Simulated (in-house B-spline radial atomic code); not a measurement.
System: the californium ion Cf⁷⁴⁺, configuration [Ar] 3d6 (open shells shared over both j by 2j + 1). Method: Dirac-Hartree-Fock, average of configuration, Fermi nucleus, basis-set limit; computed with an in-house B-spline radial code. One electron is taken from each of the shells shown in turn, and the ion is relaxed; bars are coloured by l. Wanted, and plotted below: the relaxation energy, Koopmans' value −ε less the difference of self-consistent energies.

Among the shells shown the largest bar is that of 1s. 1s: −ε = 141.8 keV, relaxed 141.7 keV, relaxation 54.2 eV; 2s: −ε = 31.87 keV, relaxed 31.85 keV, relaxation 16.6 eV; 2p1/2: −ε = 31.01 keV, relaxed 30.98 keV, relaxation 21.3 eV; 2p3/2: −ε = 25.68 keV, relaxed 25.67 keV, relaxation 15.9 eV; 3s: −ε = 11.98 keV, relaxed 11.98 keV, relaxation 2.45 eV; 3p1/2: −ε = 11.61 keV, relaxed 11.61 keV, relaxation 3.15 eV; 3p3/2: −ε = 10.25 keV, relaxed 10.25 keV, relaxation 2.17 eV.

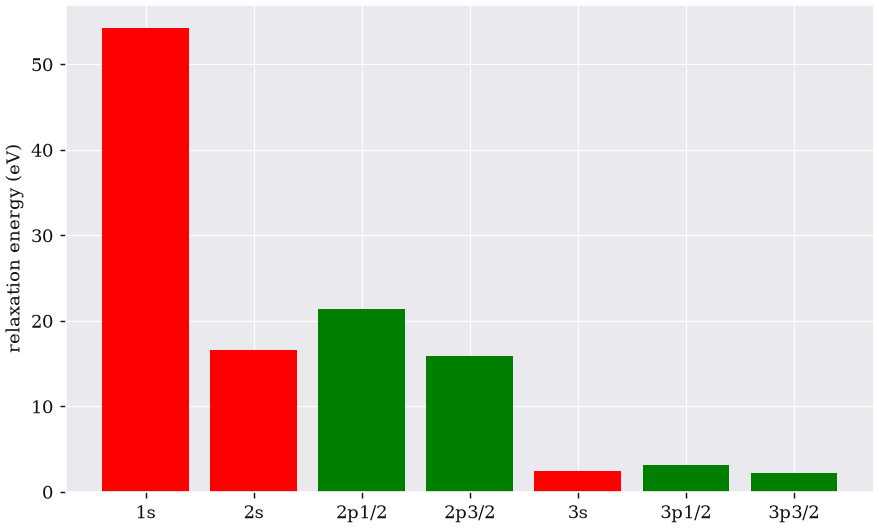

Cost: 8 timed runs behind this needed 0.34 to 0.52 s of wall time each (median 0.34 s), on one thread (processor not recorded).
